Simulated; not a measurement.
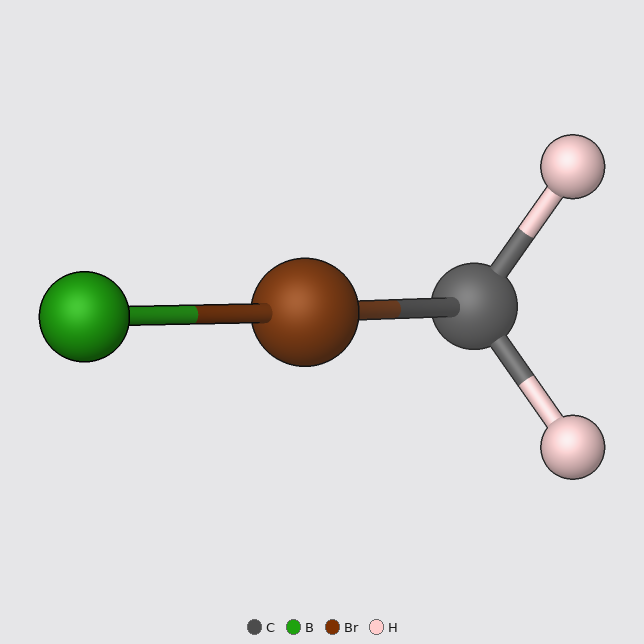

(Drawn from a calculation with the program.)

Ball-and-stick drawing of a structure.

Count the atoms of each element.

Answer. CH₂BBr, 5 atoms: 1 carbon, 2 hydrogen, 1 boron and 1 bromine.

Give the symmetry (Schoenflies symbol).

Answer. Cs.

How many bonds of each kind are drawn?

Answer. 2 C–H, 1 B–Br, 1 C–Br. Sticks follow a distance rule.

How many sets of symmetry-equivalent atoms are there?

Answer. 4: 1 C, 1 B, 1 Br, 2 H.

Time and hardware: the run behind this (5 atoms in its input) took 10 s of wall time on 2 threads of Arm Neoverse V2. The host was shared, so the time is rough. The program was a development build.
